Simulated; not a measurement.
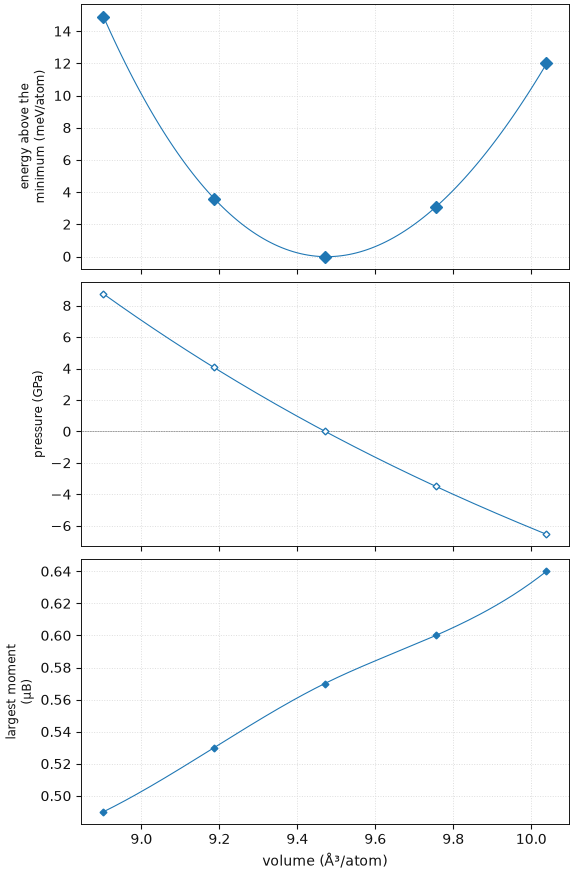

The figure shows the energy above the minimum, pressure and largest moment against volume for TiH, space group P6/mmm (No. 191) (cell built by us, not taken from a database).

Cell as given: a = 4.841 Å, b = 4.841 Å, c = 2.800 Å, α = 90.00°, β = 90.00°, γ = 120.00°; 6 atoms.

How it was computed, with an electronic-structure code: third-order Birch-Murnaghan fit to density functional energies at scaled volumes of the given relaxed cell, shape and atoms relaxed at each volume; energies count from the fitted minimum; plane waves with PAW datasets, Γ-centred k mesh. Level: PBE, collinear spin. The state reached is ferromagnetic.

- wave cutoff: 420 eV
- k mesh: 12×12×14
- occupations: Gaussian
- smearing width: 0.1 eV

How stiff is the solid, and where is its volume at rest?

A third-order Birch–Murnaghan fit gives V0 = 9.48 Å³/atom, B0 = 125 GPa and B′ = 3.7.

Read off the course of the pressure.

It falls from 8.76 GPa at volume 8.902 Å³/atom to −6.54 GPa at 10.039 Å³/atom, and changes sign near 9.47 Å³/atom.

Read off the course of the largest moment.

It rises from 0.49 μB at volume 8.902 Å³/atom to 0.64 μB at 10.039 Å³/atom.

Is there a gap?

No, the levels on the k mesh show a metal at every point.

Wall times with 6 atoms in the input, where recorded: PBE fixed-volume relaxation (4 runs), 63 s to 1.7 min each; PBE cell relaxation, 1.7 min. They ran on one thread of Intel Xeon Platinum 8488C (Sapphire Rapids). Each time covers all that its run computed. The hosts were shared, and the program was a development build.
